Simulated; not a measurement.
# CaIr2: a trial structure relaxed

Aim: relax CaIr2 from this start, ThSi2 type (I4_1/amd, No. 141), and see where it ends.

Method: DFT PBE, scalar-relativistic, plane waves, PAW.

### 1 Starting point

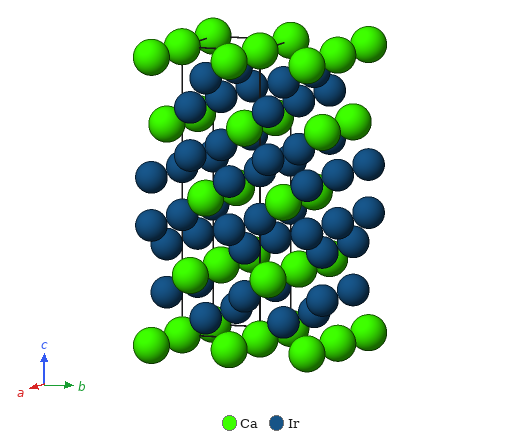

Start, viewed slightly off an axis; calcium green, iridium blue. 2×2×1 cells are drawn. Atoms on the faces are drawn again on the opposite ones. The cell drawn here is the conventional one.

Structure file:

```cif
data_structure
_symmetry_space_group_name_H-M 'I4_1/amd:1'
_symmetry_Int_Tables_number 141
_cell_length_a 3.9607
_cell_length_b 3.9607
_cell_length_c 13.7712
_cell_angle_alpha 90.000
_cell_angle_beta 90.000
_cell_angle_gamma 90.000
_cell_volume 216.03
loop_
_atom_site_label
_atom_site_type_symbol
_atom_site_symmetry_multiplicity
_atom_site_Wyckoff_symbol
_atom_site_fract_x
_atom_site_fract_y
_atom_site_fract_z
_atom_site_occupancy
Ca1 Ca 4 a 0.00000 0.00000 0.00000 1
Ir1 Ir 8 e 0.00000 0.00000 0.41650 1
```

### 2 Probe: one point at the start

File input.yaml:

```yaml
crystal:
  lattice:
    - [-1.9803436111, 1.9803436111, 6.8856057791]
    - [1.9803436111, -1.9803436111, 6.8856057791]
    - [1.9803436111, 1.9803436111, -6.8856057791]
  atoms:
    - { symbol: Ca, position: [0.0, 0.0, 0.0] }
    - { symbol: Ca, position: [0.75, 0.25, 0.5] }
    - { symbol: Ir, position: [0.4165, 0.4165, 0.0] }
    - { symbol: Ir, position: [0.1665, 0.6665, 0.5] }
    - { symbol: Ir, position: [0.3335, 0.8335, 0.5] }
    - { symbol: Ir, position: [0.5835, 0.5835, 0.0] }
basis:
  ecutwfc: 420
kpoints:
  mp_grid: { grid: [6, 6, 6] }
hamiltonian:
  xc: pbe
scf:
  occupations: { method: gaussian, width: 0.1 }
  lower_state_search: "off"
output:
  forces: true
  stress: true
  eigenvalues: true
```

The run is started by

```console
> dft run input.yaml --threads 1 --pin off --max-ram 2560MiB --backend cpu --events-out ev --progress --plain --runs-dir out
```

The program printed (excerpt; [...] marks lines left out):

```text
[...]
SCF converged after 7 iterations
Free energy (F): -51374.121271 eV
[...]
E sigma→0 (E₀):  -51374.111257 eV
Entropy (-TS):   -0.020027 eV (-3.338 meV/atom)
Fermi energy:    17.012552 eV
[...]
--- Forces (eV/Å), atoms counted from 1 ---
  atom   1  Ca    -0.00000000     0.00000000     0.00000000
  atom   2  Ca     0.00000000     0.00000000     0.00000000
  atom   3  Ir     0.00000000     0.00000000     0.70408480
  atom   4  Ir     0.00000000    -0.00000000     0.70408480
  atom   5  Ir    -0.00000000     0.00000000    -0.70408480
  atom   6  Ir    -0.00000000     0.00000000    -0.70408480
[...]
--- Stress (GPa, compression-positive) ---
       33.203162       0.000000       0.000000
        0.000000      33.203162      -0.000000
        0.000000       0.000000      42.392564
  P = ⅓ Tr σ = 36.2663 GPa (362.663 kbar)
--- Band table (eV; the first three rows and the last of 30) ---
[...]
```

It took 7.7 s on 1 thread of Intel Xeon at 2.80GHz (Skylake/Cascade Lake), shared host; peak memory 0.48 GiB.

Read-out: pressure 36.3 GPa, largest force 0.70 eV/Å, gap on this mesh none (metal). Stress or forces are large, so a loose relaxation on a coarse mesh comes first.

### 3 Coarse relaxation

Changes to input.yaml since step 2:

```diff
@@ -25 +25,6 @@
   eigenvalues: true
+relax:
+  adjacent_minimum: "off"
+  f_tol: 0.04
+  max_steps: 70
+  cell: { stress_tol: 0.4 }
```

The run is started by

```console
> dft run input.yaml --threads 1 --pin off --max-ram 2560MiB --backend cpu --events-out ev --progress --plain --runs-dir out
```

The program printed:

```text
Warning: RAYON_NUM_THREADS=1 ignored (pool sized by the plan → 1); use --threads N
basis.fft_grid_basis auto: the FFT boxes are laid along the combinations [[1, 0, 1], [0, 1, 1], [0, 0, 1]] of the cell's own vectors, 3.961, 3.961 and 7.433 Å long. The dense box has 27×27×50 points. Along the cell's own vectors, as sized, it would have 50×50×50, 3.43 times as many. Of the 16 symmetry operations that the crystal satisfies within crystal.symmetry.tolerance (time reversal apart; of a slab, those that keep its plane) the dense box along the cell's own vectors carries 16, and the one as laid loses 12 of those. basis.fft_grid_basis: typed keeps the cell's own vectors: state it where this run's energies or levels are differenced outside the engine with another run's, or held beside a run that keeps those vectors.
Engine: dft, x86_64-unknown-linux-gnu
Pseudopotentials: kind: paw
Pseudopotential: Ca, paw, valence charge 10, recommended cutoff 420 eV (normal), Ca.paw
Pseudopotential: Ir, paw, valence charge 17, recommended cutoff 420 eV (normal), Ir.paw
Functional definition: PBE
  parameter kappa = 0.804
  parameter beta = 0.06672455060314922
  exchange = pbe_x(kappa = kappa, mu = beta*pi^2/3)
  correlation = pbe_c(beta = beta)
Crystal: 6 atoms, lattice volume = 108.015 Å³
Basis set: ecut = 420 eV, 2155 PW (Γ), FFT grids on a1+a3, a2+a3, a3, exchange–correlation on 54×54×100 points (8 copies of the dense FFT grid, shifted against one another)
Bands: 53, of which v1, the nominal top of the filled ones, is band 44 counted from 1 (43 counted from 0)
Symmetry: 16 space group operations
Space group: I41/amd (ITA 141), of the structure as read, at distance tolerance 4.8e-5 Å
k-points: 30 of 216
Non-local potential: Ca, projectors of the file, l = 0: 3, l = 1: 2, l = 2: 2
Non-local potential: Ir, projectors of the file, l = 0: 3, l = 1: 2, l = 2: 2, l = 3: 1
PAW form: soft (Blöchl's): semilocal exchange-correlation on the pseudo side does not see the compensation charge
PAW one-centre angular grid: Ca, 110 points (default); XC on 64 Gauss nodes
PAW one-centre angular grid: Ir, 590 points (default); XC on 64 Gauss nodes
Initial density: superposition of atomic densities (neutral atoms: chi_scale 0, normalization atom), corrected by the library's trained network
Initial wavefunctions: pseudopotential atomic-orbital guess
Functional: x = pbe(κ = 0.804, μ = 0.2195149727645171), c = pbe(β = 0.06672455060314922)
SCF iter   1: F=—  HF=-51374.123475 eV  |F-HF|=—  |Δ(HF+E_count)|=         —  Δρ=7.01e-3  dr2=3.50e-2  ethr=1.77e-3  ⟨swp⟩=7.5  Hψ=6092  notcnv=0
preconditioner: auto → Kerker (q_TF=auto, 2.637 Å⁻¹)  [metal: Δε(μ)=0.006 eV  Ē_g=10.150 eV  σ=0.100 eV  W_gap=0.03  n_scr=32 (ndim 8)  ℏωp=25.8 eV  f_vac=0.000  D(μ)=3.85/eV (n_scr^D=32)]
SCF iter   2: F=—  HF=-51374.121421 eV  |F-HF|=—  |Δ(HF+E_count)|=   2.05e-3  Δρ=3.48e-3  dr2=8.00e-3  ethr=3.98e-5  ⟨swp⟩=1.4  Hψ=1869  notcnv=0  defer=4
SCF iter   3: F=—  HF=-51374.121249 eV  |F-HF|=—  |Δ(HF+E_count)|=   1.72e-4  Δρ=8.06e-4  dr2=8.81e-4  ethr=9.10e-6  ⟨swp⟩=2.1  Hψ=1808  notcnv=0  defer=4
SCF iter   4: F=—  HF=-51374.121246 eV  |F-HF|=—  |Δ(HF+E_count)|=   2.17e-6  Δρ=2.08e-4  dr2=8.00e-5  ethr=1.00e-6  ⟨swp⟩=2.0  Hψ=1931  notcnv=0  defer=4
SCF iter   5: F=—  HF=-51374.121271 eV  |F-HF|=—  |Δ(HF+E_count)|=   2.42e-5  Δρ=5.22e-5  dr2=4.52e-6  ethr=9.09e-8  ⟨swp⟩=2.0  Hψ=2051  notcnv=0  defer=4
SCF iter   6: F=—  HF=-51374.121271 eV  |F-HF|=—  |Δ(HF+E_count)|=   2.69e-7  Δρ=1.27e-5  dr2=2.06e-7  ethr=5.14e-9  ⟨swp⟩=2.0  Hψ=2287  notcnv=0  defer=4
SCF iter   7: F=-51374.121271 eV  HF=-51374.121271 eV  |F-HF|=2.90e-9  |Δ(HF+E_count)|=   2.49e-8  Δρ=3.65e-6  dr2=2.01e-8  ethr=1.14e-10  ⟨swp⟩=8.6  Hψ=5963  notcnv=0
SCF 1 converged in 7 iterations: F = -51374.121271 eV  dr2 = 2.01e-8
relax step   1: F+E_penalty+E_count = -51374.12127087 eV  Δ(F+E_penalty+E_count) = +0.000e0 eV  max|allowed force component| = 7.041e-1 eV/Å  Δτ_max = 0.0000 Å  P = +36.266 GPa  Ω = 108.015 Å³  (7 SCF iters, dr2 threshold 1.00e-7 eV, accepted)
Crystal: 6 atoms, lattice volume = 122.820 Å³
Basis set: ecut = 420 eV, 2389 PW (Γ), FFT grids on a1+a3, a2+a3, a3, exchange–correlation on 54×54×100 points (8 copies of the dense FFT grid, shifted against one another)
Initial density: handed on by an earlier stage of this run
Initial wavefunctions: those handed on with the density
iter 1 solved again at ethr=3.17e-4 eV; its pass at ethr=3.10e-3 eV (dr2=2.79e-1 eV) is discarded
SCF iter   1: F=—  HF=-51376.122063 eV  |F-HF|=—  |Δ(HF+E_count)|=         —  Δρ=1.18e-2  dr2=2.89e-1  ethr=3.17e-4  ⟨swp⟩=1.2  Hψ=7098  notcnv=0
preconditioner: auto → Kerker (q_TF=auto, 2.581 Å⁻¹)  [metal: Δε(μ)=0.039 eV  Ē_g=9.601 eV  σ=0.100 eV  W_gap=0.22  n_scr=32 (ndim 8)  ℏωp=24.2 eV  f_vac=0.000  D(μ)=3.61/eV (n_scr^D=24)]
SCF iter   2: F=—  HF=-51376.074395 eV  |F-HF|=—  |Δ(HF+E_count)|=   4.77e-2  Δρ=5.85e-3  dr2=8.95e-2  ethr=3.17e-4  ⟨swp⟩=2.0  Hψ=1786  notcnv=0
SCF iter   3: F=—  HF=-51376.053968 eV  |F-HF|=—  |Δ(HF+E_count)|=   2.04e-2  Δρ=1.51e-3  dr2=4.67e-3  ethr=1.02e-4  ⟨swp⟩=2.0  Hψ=2336  notcnv=0
SCF iter   4: F=—  HF=-51376.052375 eV  |F-HF|=—  |Δ(HF+E_count)|=   1.59e-3  Δρ=4.05e-4  dr2=2.60e-4  ethr=5.31e-6  ⟨swp⟩=2.0  Hψ=2180  notcnv=0
SCF iter   5: F=—  HF=-51376.052327 eV  |F-HF|=—  |Δ(HF+E_count)|=   4.74e-5  Δρ=1.35e-4  dr2=2.92e-5  ethr=2.95e-7  ⟨swp⟩=2.3  Hψ=2367  notcnv=0
SCF iter   6: F=—  HF=-51376.052324 eV  |F-HF|=—  |Δ(HF+E_count)|=   2.88e-6  Δρ=3.29e-5  dr2=2.03e-6  ethr=3.31e-8  ⟨swp⟩=2.0  Hψ=1992  notcnv=0
SCF iter   7: F=-51376.052324 eV  HF=-51376.052324 eV  |F-HF|=4.54e-9  |Δ(HF+E_count)|=   5.95e-8  Δρ=5.94e-6  dr2=5.16e-8  ethr=6.82e-10  ⟨swp⟩=5.9  Hψ=5750  notcnv=0
SCF 2 converged in 7 iterations: F = -51376.052324 eV  dr2 = 5.16e-8
relax step   2: F+E_penalty+E_count = -51376.05232421 eV  Δ(F+E_penalty+E_count) = -1.931e0 eV  max|allowed force component| = 4.494e-1 eV/Å  Δτ_max = 0.0132 Å  P = +7.713 GPa  Ω = 122.820 Å³  energy of the carried Pulay correction = -4.283e-3 eV  (7 SCF iters, dr2 threshold 6.00e-7 eV, accepted)
Crystal: 6 atoms, lattice volume = 127.745 Å³
Basis set: ecut = 420 eV, 2485 PW (Γ), FFT grids on a1+a3, a2+a3, a3, exchange–correlation on 54×54×100 points (8 copies of the dense FFT grid, shifted against one another)
iter 1 solved again at ethr=4.13e-5 eV; its pass at ethr=3.10e-3 eV (dr2=3.64e-2 eV) is discarded
SCF iter   1: F=—  HF=-51376.211741 eV  |F-HF|=—  |Δ(HF+E_count)|=         —  Δρ=4.18e-3  dr2=3.68e-2  ethr=4.13e-5  ⟨swp⟩=1.2  Hψ=7782  notcnv=0
preconditioner: auto → Kerker (q_TF=auto, 2.564 Å⁻¹)  [metal: Δε(μ)=0.051 eV  Ē_g=9.469 eV  σ=0.100 eV  W_gap=0.28  n_scr=32 (ndim 8)  ℏωp=23.7 eV  f_vac=0.000  D(μ)=3.80/eV (n_scr^D=32)]
SCF iter   2: F=—  HF=-51376.205685 eV  |F-HF|=—  |Δ(HF+E_count)|=   6.06e-3  Δρ=1.96e-3  dr2=1.03e-2  ethr=4.13e-5  ⟨swp⟩=1.2  Hψ=1595  notcnv=0
SCF iter   3: F=—  HF=-51376.203366 eV  |F-HF|=—  |Δ(HF+E_count)|=   2.32e-3  Δρ=4.98e-4  dr2=6.23e-4  ethr=1.18e-5  ⟨swp⟩=2.0  Hψ=2038  notcnv=0
SCF iter   4: F=—  HF=-51376.203144 eV  |F-HF|=—  |Δ(HF+E_count)|=   2.22e-4  Δρ=1.21e-4  dr2=2.19e-5  ethr=7.08e-7  ⟨swp⟩=2.0  Hψ=2183  notcnv=0
SCF iter   5: F=—  HF=-51376.203108 eV  |F-HF|=—  |Δ(HF+E_count)|=   3.61e-5  Δρ=3.21e-5  dr2=1.57e-6  ethr=2.49e-8  ⟨swp⟩=2.2  Hψ=2250  notcnv=0
SCF iter   6: F=-51376.203107 eV  HF=-51376.203107 eV  |F-HF|=1.15e-8  |Δ(HF+E_count)|=   2.79e-8  Δρ=6.98e-6  dr2=8.27e-8  ethr=6.82e-10  ⟨swp⟩=6.0  Hψ=5401  notcnv=0
SCF 3 converged in 6 iterations: F = -51376.203107 eV  dr2 = 8.27e-8
relax step   3: F+E_penalty+E_count = -51376.20310748 eV  Δ(F+E_penalty+E_count) = -1.508e-1 eV  max|allowed force component| = 2.593e-1 eV/Å  Δτ_max = 0.0059 Å  P = +1.806 GPa  Ω = 127.745 Å³  energy of the carried Pulay correction = -5.589e-3 eV  (6 SCF iters, dr2 threshold 6.00e-7 eV, accepted)
[... 12 lines left out ...]
relax step   4: F+E_penalty+E_count = -51376.21660285 eV  Δ(F+E_penalty+E_count) = -1.350e-2 eV  max|allowed force component| = 1.278e-1 eV/Å  Δτ_max = 0.0044 Å  P = +0.066 GPa  Ω = 129.458 Å³  energy of the carried Pulay correction = -6.031e-3 eV  (6 SCF iters, dr2 threshold 6.00e-7 eV, accepted)
[... 12 lines left out ...]
relax step   5: F+E_penalty+E_count = -51376.21812699 eV  Δ(F+E_penalty+E_count) = -1.524e-3 eV  max|allowed force component| = 7.237e-3 eV/Å  Δτ_max = 0.0062 Å  P = +0.008 GPa  Ω = 129.494 Å³  energy of the carried Pulay correction = -6.040e-3 eV  (6 SCF iters, dr2 threshold 6.00e-7 eV, accepted)
Basis set: ecut = 420 eV, 2533 PW (Γ), FFT grids on a1+a3, a2+a3, a3, exchange–correlation on 60×60×108 points (8 copies of the dense FFT grid, shifted against one another)
Initial wavefunctions: pseudopotential atomic-orbital guess (no wavefunctions were taken with the density)
iter 1 solved again at ethr=5.27e-7 eV; its pass at ethr=3.10e-3 eV (dr2=4.64e-4 eV) is discarded
SCF iter   1: F=—  HF=-51376.222550 eV  |F-HF|=—  |Δ(HF+E_count)|=         —  Δρ=7.89e-4  dr2=3.11e-5  ethr=5.27e-7  ⟨swp⟩=3.0  Hψ=9527  notcnv=0
preconditioner: auto → Kerker (q_TF=auto, 2.558 Å⁻¹)  [metal: Δε(μ)=0.067 eV  Ē_g=9.426 eV  σ=0.100 eV  W_gap=0.36  n_scr=32 (ndim 8)  ℏωp=23.5 eV  f_vac=0.000  D(μ)=3.68/eV (n_scr^D=24)]
SCF iter   2: F=—  HF=-51376.225346 eV  |F-HF|=—  |Δ(HF+E_count)|=   2.80e-3  Δρ=4.02e-4  dr2=7.51e-6  ethr=3.53e-8  ⟨swp⟩=2.0  Hψ=1818  notcnv=0
SCF iter   3: F=—  HF=-51376.226314 eV  |F-HF|=—  |Δ(HF+E_count)|=   9.68e-4  Δρ=2.03e-5  dr2=5.36e-8  ethr=8.53e-9  ⟨swp⟩=2.4  Hψ=2141  notcnv=0
iter 4 did not close the SCF: its close was put off for the readings that it lacked (scf_convergence_deferred on its scf_iter line)
SCF iter   4: F=-51376.226316 eV  HF=-51376.226316 eV  |F-HF|=7.00e-9  |Δ(HF+E_count)|=   1.67e-6  Δρ=2.29e-6  dr2=3.26e-9  ethr=6.09e-11  ⟨swp⟩=2.1  Hψ=2899  notcnv=0
iter 5 did not close the SCF: its close was put off for the readings that it lacked (scf_convergence_deferred on its scf_iter line)
SCF iter   5: F=-51376.226316 eV  HF=-51376.226316 eV  |F-HF|=7.28e-12  |Δ(HF+E_count)|=   7.57e-9  Δρ=5.23e-7  dr2=5.41e-10  ethr=3.70e-12  ⟨swp⟩=2.2  Hψ=2155  notcnv=0
SCF iter   6: F=-51376.226316 eV  HF=-51376.226316 eV  |F-HF|=7.28e-12  |Δ(HF+E_count)|=  1.31e-10  Δρ=1.56e-7  dr2=4.97e-11  ethr=1.00e-12  ⟨swp⟩=2.2  Hψ=4702  notcnv=0
SCF 6 converged in 6 iterations: F = -51376.226316 eV  dr2 = 4.97e-11
relax step   6: F+E_penalty+E_count = -51376.22631616 eV  Δ(F+E_penalty+E_count) = -8.189e-3 eV  max|allowed force component| = 7.025e-3 eV/Å  Δτ_max = 0.0000 Å  P = +0.132 GPa  Ω = 129.494 Å³  stress off target by 2.46e-1 GPa  SCF on the basis re-selected at this cell (its energy is not comparable with the rows above)  (6 SCF iters)
basis re-selected at this cell: Δ(F+E_penalty+E_count) = -8.189e-3 eV, ΔP = +0.124 GPa vs the last step (what re-selecting the basis moved, of the pressure what is left beyond the Pulay correction that the steps carried, after the strain that the cell walked since its last selection, with what the two solves' SCF thresholds leave and, on support functions, any second-order correction that the steps lacked; it is no measure of the basis error at this ecutwfc). The dense FFT grid was sized anew with the basis: this SCF ran on 30×30×54 points, the steps before it on 27×27×50, so part of this shift can come from that change (see relax.cell in the input reference). This SCF's stress stands 2.46e-1 GPa from its target on what of the cell is left free (relax.cell.stress_tol is 4.00e-1 GPa) and its largest allowed force component is 7.03e-3 eV/Å (relax.f_tol is 4.00e-2 eV/Å): within both
SCF converged after 6 iterations
Free energy (F): -51376.226316 eV
Harris-Foulkes:  -51376.226316 eV  (|F-HF|=7.28e-12)
Internal energy: -51376.207911 eV  (E = F + TS)
E sigma→0 (E₀):  -51376.217113 eV
Entropy (-TS):   -0.018405 eV (-3.068 meV/atom)
Fermi energy:    13.433984 eV
--- Per-component energies (eV) ---
  E_band       = -1254.534887
  E_kinetic    = 3037.978809
  E_local      = -8899.854434  (includes V_loc(G=0)·N_el)
  E_nonlocal   = 425.304307
  E_hartree    = 3388.843843
  E_xc         = -1341.708648
  E_vxc        = -1536.214459  (∫ρ·V_xc dr)
  E_paw        = -38611.854426  (= ΣΔE_a)
  E_vpaw       = -1059.436904  (= ΣTr[D̂ρ^β])
  E_aug_tail   = 0.000223  (compensation charges beyond the density's cutoff)
  E_ewald      = -9374.917584
  E_smearing   = -0.018405  (= −TS)
  E_closure    = 0.000000  (closes the sum)
  Σ components = -51376.226316   (vs F -51376.226316, Δ=0.00e0)
--- Forces (eV/Å), atoms counted from 1 ---
  atom   1  Ca    -0.00000000     0.00000000     0.00000000
  atom   2  Ca    -0.00000000     0.00000000     0.00000000
  atom   3  Ir     0.00000000     0.00000000    -0.00702547
  atom   4  Ir     0.00000000    -0.00000000    -0.00702547
  atom   5  Ir    -0.00000000     0.00000000     0.00702547
  atom   6  Ir     0.00000000     0.00000000     0.00702547
  max |Σ_I F_I| component: 7.37e-18 eV/Å
--- Stress (GPa, compression-positive) ---
        0.074888       0.000000      -0.000000
        0.000000       0.074888      -0.000000
        0.000000       0.000000       0.246311
  P = ⅓ Tr σ = 0.1320 GPa (1.320 kbar)
--- Band table (eV; the first three rows and the last of 30) ---
  k-point 0: bands = ["-78.5579", "-78.4992", "-78.4772", "-78.4181", "-36.0559", "-35.8891", "-35.8891", "-35.8527", "-35.3500", "-35.1555", "-35.1555", "-35.1375", "-35.0600", "-35.0600", "-34.9636", "-34.9636", "-26.6474", "-26.6432", "-7.7311", "-7.6707", "-7.6602", "-7.6602", "-7.6546", "-7.6546", "6.2694", "8.1803", "8.4914", "9.2175", "9.2175", "9.8036", "9.9447", "9.9668", "10.2026", "10.2986", "10.2986", "10.4818", "10.4821", "10.8977", "12.0707", "12.0707", "12.1879", "12.6662", "12.6757", "13.0765", "13.0765", "13.7465", "15.4457", "16.6678", "16.6678", "16.6796", "17.0538", "17.0538", "17.6359"]
  k-point 1: bands = ["-78.5525", "-78.4938", "-78.4827", "-78.4235", "-36.0614", "-35.9827", "-35.8640", "-35.7224", "-35.4156", "-35.1801", "-35.1275", "-35.1266", "-35.0596", "-35.0513", "-34.9716", "-34.9715", "-26.6458", "-26.6426", "-7.7230", "-7.6771", "-7.6714", "-7.6703", "-7.6653", "-7.6643", "6.7320", "8.1337", "8.6376", "8.7997", "9.0317", "9.7453", "9.8537", "10.1604", "10.2077", "10.3046", "10.5371", "10.7606", "10.8020", "11.3112", "11.8933", "12.0416", "12.3639", "12.4081", "12.4806", "12.8144", "13.4897", "13.8992", "15.4372", "16.0175", "16.2421", "16.3993", "17.0156", "17.1363", "18.1873"]
  k-point 2: bands = ["-78.5378", "-78.4974", "-78.4790", "-78.4384", "-36.0721", "-36.0481", "-35.7913", "-35.5568", "-35.5445", "-35.2624", "-35.1019", "-35.0940", "-35.0469", "-35.0344", "-34.9932", "-34.9920", "-26.6430", "-26.6417", "-7.7094", "-7.6947", "-7.6917", "-7.6889", "-7.6820", "-7.6735", "7.7090", "8.1924", "8.5449", "8.7859", "8.9462", "9.0801", "9.7188", "10.1539", "10.2070", "10.2195", "10.8898", "11.3468", "11.6894", "11.8496", "11.9665", "12.1160", "12.1479", "12.1627", "12.6000", "13.7552", "13.9142", "14.0246", "15.1191", "15.2297", "15.4348", "15.4999", "16.3639", "16.8013", "16.9074"]
  k-point 29: bands = ["-78.5381", "-78.5381", "-78.4381", "-78.4381", "-35.9691", "-35.9691", "-35.8893", "-35.8893", "-35.2289", "-35.2289", "-35.1428", "-35.1428", "-35.0799", "-35.0799", "-34.9561", "-34.9561", "-26.6453", "-26.6453", "-7.7014", "-7.7014", "-7.6604", "-7.6604", "-7.6544", "-7.6544", "7.0641", "7.0641", "8.7578", "8.7578", "9.2124", "9.2124", "10.0897", "10.0897", "10.2600", "10.2600", "10.4740", "10.4740", "11.5188", "11.5188", "11.5851", "11.5851", "12.0030", "12.0030", "13.2587", "13.2587", "13.6137", "13.6137", "16.3452", "16.3452", "16.6889", "16.6889", "17.1239", "17.1239", "17.6416"]
--- Relaxed structure (5 steps of the walk, 5 accepted, 1 SCFs on fresh bases) ---
  F+E_penalty+E_count = -51376.22631616 eV   max|allowed force component| = 7.025e-3 eV/Å   (the final SCF, on the basis selected at the relaxed cell)
  cell:  # Å, volume = 129.4944 Å³
    - [-2.1003469428464507, 2.1003469428464507, 7.338525720485147]
    - [2.1003469428464507, -2.1003469428464507, 7.338525720485147]
    - [2.1003469428464507, 2.1003469428464507, -7.338525720485147]
  atoms:
    - { symbol: Ca, position: [-4.198912755171671e-20, -4.1989127551716745e-20, 3.532994141460109e-35] }
    - { symbol: Ca, position: [0.7499999999999999, 0.25, 0.5] }
    - { symbol: Ir, position: [0.41865750071522356, 0.41865750071522356, 2.472794250181605e-34] }
    - { symbol: Ir, position: [0.16865750071522354, 0.6686575007152235, 0.49999999999999994] }
    - { symbol: Ir, position: [0.3313424992847762, 0.8313424992847762, 0.49999999999999994] }
    - { symbol: Ir, position: [0.5813424992847765, 0.5813424992847765, -1.6876340707729227e-34] }
```

Run time: 52 s. Hardware: 1 thread of Intel Xeon at 2.80GHz (Skylake/Cascade Lake), shared host; peak memory 0.53 GiB.

The steps of the relaxation:

| step | energy from step 1 (eV/cell) | largest force component (eV/Å) | pressure (GPa) | volume (Å³) |
| --- | --- | --- | --- | --- |
| 1 | 0.0000 | 0.7041 | 36.27 | 108.01 |
| 2 | -1.9311 | 0.4494 | 7.71 | 122.82 |
| 3 | -2.0818 | 0.2593 | 1.81 | 127.74 |
| 4 | -2.0953 | 0.1278 | 0.07 | 129.46 |
| 5 | -2.0969 | 0.0072 | 0.01 | 129.49 |
| 6 | -2.1050 | 0.0070 | 0.13 | 129.49 |

Step 1 is the start. Step 6 repeats the geometry before it on a plane-wave basis chosen anew for that cell, so its energy need not be comparable with the rows above.

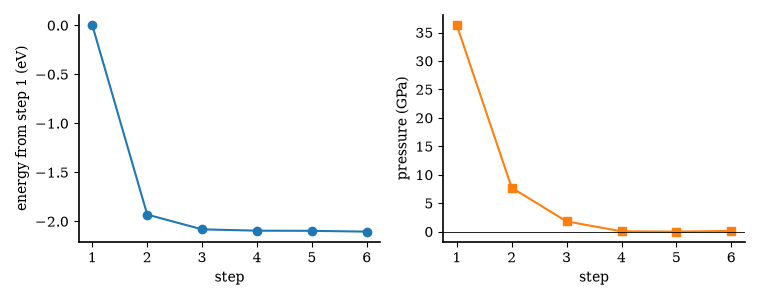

Energy and pressure along the relaxation.

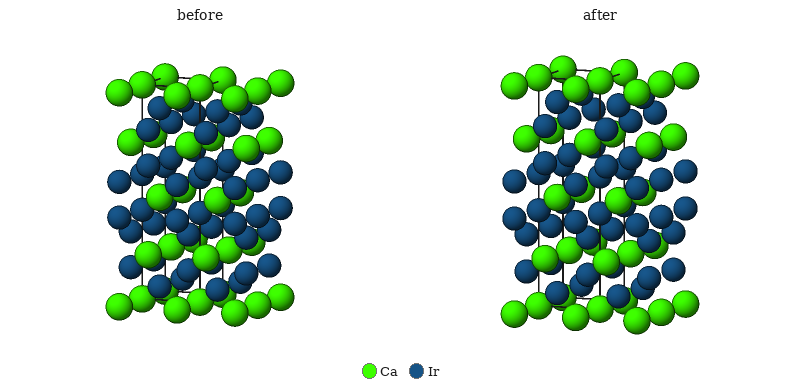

Before and after, at one scale.

Lengths and angles in the start's conventional setting:

|  | before | after | change |
| --- | --- | --- | --- |
| a (Å) | 3.961 | 4.201 | +6.1 % |
| b (Å) | 3.961 | 4.201 | +6.1 % |
| c (Å) | 13.771 | 14.677 | +6.6 % |
| volume (Å³/atom) | 18.00 | 21.58 | +19.9 % |
| shortest distance (Å) | 2.287 | 2.388 | +4.4 % |
| space group (0.01 Å) | I4_1/amd | I4_1/amd | same |

The run keeps the 16 symmetry operations of the start, so it could not have lowered the symmetry.

[end of part 1 of 2]
